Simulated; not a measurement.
Geometry relaxation, with input and output: AlH

System: AlH.
Method: wB97X-V/def2-SVP, RKS.

Figures and captions count atoms from 1; the log counts them from 0 in places.

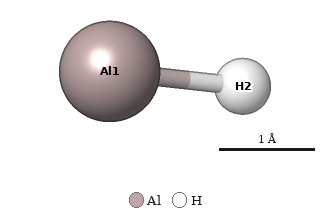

Fig. 1: The structure as given in the input (ball-and-stick view, seen at a tilt; atoms are numbered from 1 in the order of the input). Sticks mark near contacts. Bond lengths as drawn: Al–H 1.60 Å.

Input file
```yaml
crystal:
  periodic: [false, false, false]
  atoms:
    - {symbol: Al, position_ang: [0.836600, 0.833900, 0.120800]}
    - {symbol: H, position_ang: [0.191800, 2.041400, -0.715400]}
basis:
  gaussian:
    orbitals: def2-SVP
hamiltonian:
  xc: {name: wB97X-V}
relax: {}
```

Command:
```bash
dft run run.yaml --threads 1 --pin off --max-ram 3480MiB --events-out events.jsonl --progress --plain --runs-dir runs
```

Log
```
The last accepted step is kept in runs//last_step.txt (removed where the run ends without a failure and the disk answers)
Functional definition: wB97X-V
  name "wB97X-V"
  parameter omega = 0.3/bohr
  parameter cx = 0.167
  parameter cx1 = 0.603
  parameter cx2 = 1.194
  parameter css0 = 0.556
  parameter css1 = -0.257
  parameter cos0 = 1.219
  parameter cos1 = -1.850
  parameter b = 6.0
  parameter c = 0.01
  exchange = spin_sum(e_x_unif_sr(omega)*poly(b97_u_x, 1 - cx, cx1, cx2)) + cx*exact_x_sr(omega) + exact_x_lr(omega)
  correlation = spin_sum(e_c_pw_same_spin*poly(b97_u_same, css0, css1))
      + integral(e_c_pw_opposite_spin*poly(b97_u_opposite, cos0, cos1)) + vv10(b, c)
223 factors; integrals over basis functions are off by at most 2.1e-4 eV
87 factors; integrals over basis functions are off by at most 2.6e-6 eV
mean field evaluation 1: about -6607.9305 eV, gradient 7.4e0 eV
mean field evaluation 2: about -6608.2187 eV, gradient 1.3e0 eV
mean field evaluation 4: about -6608.2290 eV, gradient 4.5e-2 eV
mean field evaluation 8: about -6608.2290 eV, gradient 1.3e-3 eV
mean field -6608.22895026 eV, -242.8479347037 hartree, gradient 1.8e-5 eV, S^2 0.000000; 0 other end points of the search recorded, 0 dependent functions left out
the calculation of the forces begins
reference -6608.22894893 eV, -242.8479346548 hartree; 7, 7 occupied and 16, 16 virtual orbitals, 223 factors
relax step   1: F+E_penalty+E_count = -6608.22895026 eV  Δ(F+E_penalty+E_count) = +0.000e0 eV  max|allowed force component| = 4.722e-1 eV/Å  Δτ_max = 0.0000 Å  (20 SCF iters, accepted)
these checks for a lower state are left out or cut short: starts, cluster_reference, orbital_swaps, neighbouring_geometries, increment
223 factors; integrals over basis functions are off by at most 2.4e-4 eV
87 factors; integrals over basis functions are off by at most 2.8e-6 eV
mean field evaluation 16: about -6608.2447 eV, gradient 7.3e-6 eV
mean field -6608.24470812 eV, -242.8485137944 hartree, gradient 1.1e-5 eV, S^2 0.000000; 0 other end points of the search recorded, 0 dependent functions left out
the calculation of the forces begins
reference -6608.24470679 eV, -242.8485137454 hartree; 7, 7 occupied and 16, 16 virtual orbitals, 223 factors
relax step   2: F+E_penalty+E_count = -6608.24470812 eV  Δ(F+E_penalty+E_count) = -1.576e-2 eV  max|allowed force component| = 9.021e-2 eV/Å  Δτ_max = 0.0215 Å  (20 SCF iters, accepted)
these checks for a lower state are left out or cut short: starts, cluster_reference, orbital_swaps, neighbouring_geometries, increment
223 factors; integrals over basis functions are off by at most 2.5e-4 eV
87 factors; integrals over basis functions are off by at most 2.9e-6 eV
mean field -6608.24538096 eV, -242.8485385206 hartree, gradient 9.1e-6 eV, S^2 0.000000; 0 other end points of the search recorded, 0 dependent functions left out
the calculation of the forces begins
reference -6608.24537963 eV, -242.8485384717 hartree; 7, 7 occupied and 16, 16 virtual orbitals, 223 factors
relax step   3: F+E_penalty+E_count = -6608.24538096 eV  Δ(F+E_penalty+E_count) = -6.728e-4 eV  max|allowed force component| = 3.650e-4 eV/Å  Δτ_max = 0.0056 Å  (21 SCF iters, accepted)
223 factors; integrals over basis functions are off by at most 2.5e-4 eV
87 factors; integrals over basis functions are off by at most 2.9e-6 eV
mean field evaluation 32: about -6608.2454 eV, gradient 8.8e-3 eV
```

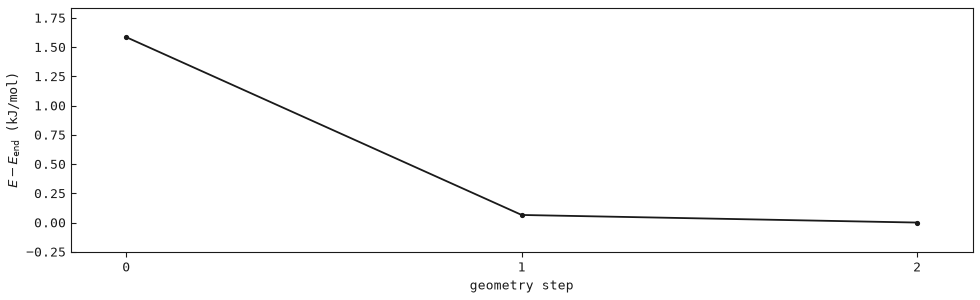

Fig. 2: Progress of the relaxation, step by step (the first geometry is step 0 here and step 1 in the log).

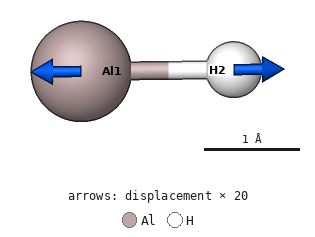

Fig. 3: The starting structure with the displacements as blue arrows, magnified 20 times (ball-and-stick view, seen at a tilt). The two geometries are laid on each other by the best rigid fit. The largest moves after the best rigid fit, 0.027 Å, are those of Al1 and H2. Largest moves by element: Al 0.027 Å, H 0.027 Å. Among the contacts that change: Al1–H2 1.604 → 1.658 Å. Over 2 geometry steps the energy falls by 1.59 kJ/mol. Largest force component: 0.47 eV/Å at the start, 0.00036 eV/Å at the end. (Atoms are counted from 1 in the order of the input.)

```
mean field -6608.24538096 eV, -242.8485385206 hartree, gradient 9.1e-6 eV, S^2 0.000000; 1 other end points of the search recorded, 0 dependent functions left out
the calculation of the forces begins
reference -6608.24537963 eV, -242.8485384717 hartree; 7, 7 occupied and 16, 16 virtual orbitals, 223 factors
Total energy: -6608.24537963 eV, -242.8485384717 hartree
Atom 0 at     0.847508     0.813473     0.134946 Å, force     0.000195    -0.000365     0.000253 eV/Å
Atom 1 at     0.180892     2.061827    -0.729546 Å, force    -0.000195     0.000365    -0.000253 eV/Å
Dipole moment:    -0.014540     0.027229    -0.018856 e Å
```

Trajectory as extended XYZ (Å, eV, eV/Å), 3 frames, from step=1 to step=3
```
2
Properties=species:S:1:pos:R:3:forces:R:3 step=1 energy=-6608.22895
Al    0.8366    0.8339    0.1208    0.2521  -0.4722   0.3270
H     0.1918    2.0414   -0.7154   -0.2521   0.4722  -0.3270
2
Properties=species:S:1:pos:R:3:forces:R:3 step=2 energy=-6608.24471
Al    0.8452    0.8177    0.1320    0.0482  -0.0902   0.0625
H     0.1832    2.0576   -0.7266   -0.0482   0.0902  -0.0625
2
Properties=species:S:1:pos:R:3:forces:R:3 step=3 energy=-6608.24538
Al    0.8475    0.8135    0.1349    0.0002  -0.0004   0.0003
H     0.1809    2.0618   -0.7295   -0.0002   0.0004  -0.0003
```

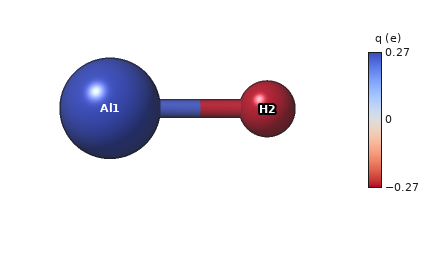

Fig. 4: Mulliken charges, as the colour of each atom (ball-and-stick view, seen on its broad side; atoms are numbered from 1 in the order of the input). By element: Al +0.26 and H −0.26 e.

Summary

| quantity | value |
| --- | --- |
| outcome | converged |
| total energy | −242.848538 hartree |
| basis functions | 23 |
| largest force | 0.000 eV/Å |
| SCF solution under orbital rotations | stable |
| dipole moment | 0.17 D |
| hardware | 1 thread of Arm Neoverse V2, 112 GiB of memory available, shared host |
| wall time | 3.3 s |
| peak memory | 0.095 GiB |
